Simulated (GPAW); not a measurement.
# Where the electrons go in monolayer PtSe₂

Monolayer PtSe₂, with a = 3.748 Å in the plane. The map shows the electron density less that of free, spherical, neutral atoms set at the same places, in a plane through a Pt atom and its nearest Se neighbour. It comes from a PBE density from GPAW (a 600 eV cutoff and 8 × 8 × 1 k-points). The geometry is the one relaxed with PBE. Orange marks more electrons than in the free atoms, purple fewer; grey discs hide the 0.65 Å about each nucleus in or near the plane. Values under −0.275 e/Å³, found near nuclei, share the last colour.

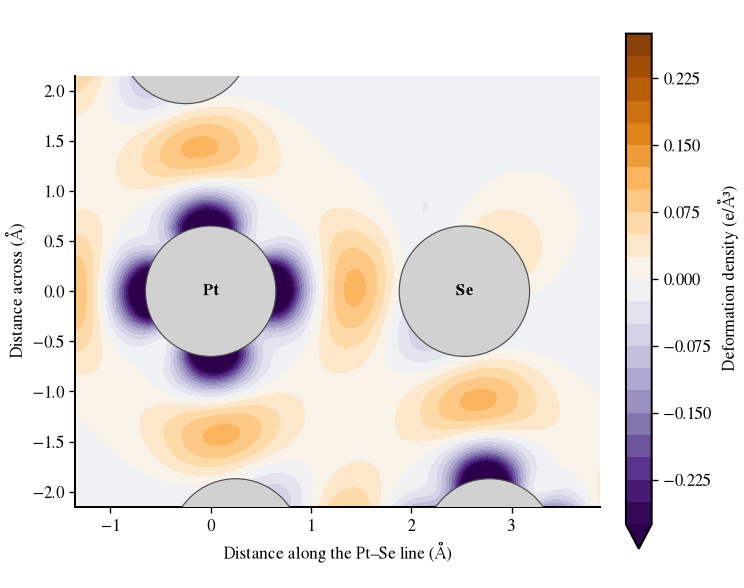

Pt and Se are 2.53 Å apart, and the deformation density between them is highest about halfway, at 0.120 e/Å³. This pile-up between the nuclei is the sign of a covalent bond. Summed over the region nearest to each atom, the charges are Se −0.05 e and Pt +0.09 e (positive: electrons lost). Charges counted in this way are much smaller than oxidation numbers.

Unless a measurement is named, the values are calculated.

Cost of the run (GPAW, SCF and density, PBE, PtSe2, 3 atoms, k-mesh 8×8×1, cutoff 600 eV): 18 s of wall time on 4 MPI ranks of Arm Neoverse N1, shared host.
